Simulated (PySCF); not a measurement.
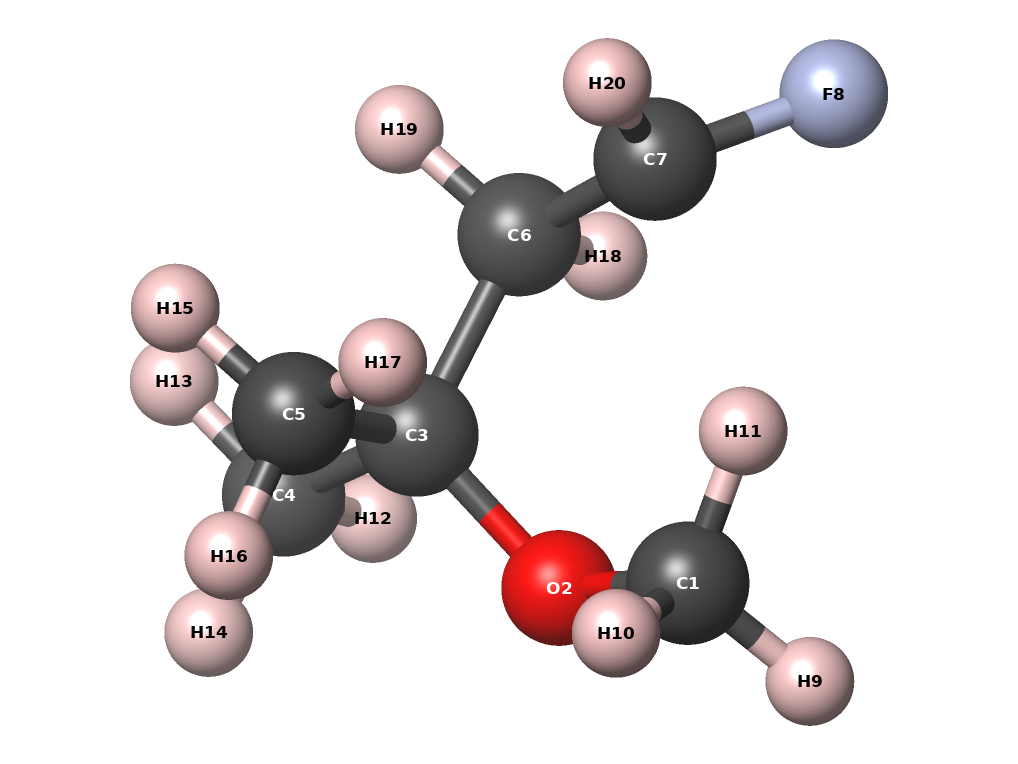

The species is neutral and a spin doublet. Computed geometry: GFN2-xTB optimisation. No frequency run is at hand to confirm it as a minimum. Computed with UKS B3LYP, pcH-1 on C F H O, non-relativistic (PySCF 2.14.0). Fermi-contact and spin-dipolar terms alone, no spin-orbit part.

Which nucleus has the largest dipolar (anisotropic) hyperfine coupling?

Answer. 19F at F8: principal values −257.3, −217.9, 475.2 MHz.

List the isotropic and dipolar parts for the nuclei with the largest dipolar parts, one of each equivalent set.

```tsv
atom	isotope	a_iso (MHz)	dipolar part (MHz)
F8	19F	151.5	−257.3, −217.9, 475.2
C7	13C	191.4	−82.4, −79.9, 162.3
H20	1H	−35.0	−35.9, −3.2, 39.1
H11	1H	−4.2	−19.4, −14.2, 33.7
C1	13C	37.4	−7.0, −6.4, 13.4
H18	1H	2.0	−4.9, −4.2, 9.1
C3	13C	27.0	−4.8, −3.8, 8.6
H19	1H	122.0	−4.8, −2.8, 7.6
```

Run time: the PySCF run behind this (20 atoms in its input) needed 1.8 min of wall time on one thread of Arm Neoverse V1, with a peak memory of 0.98 GiB. The host was shared with other jobs.
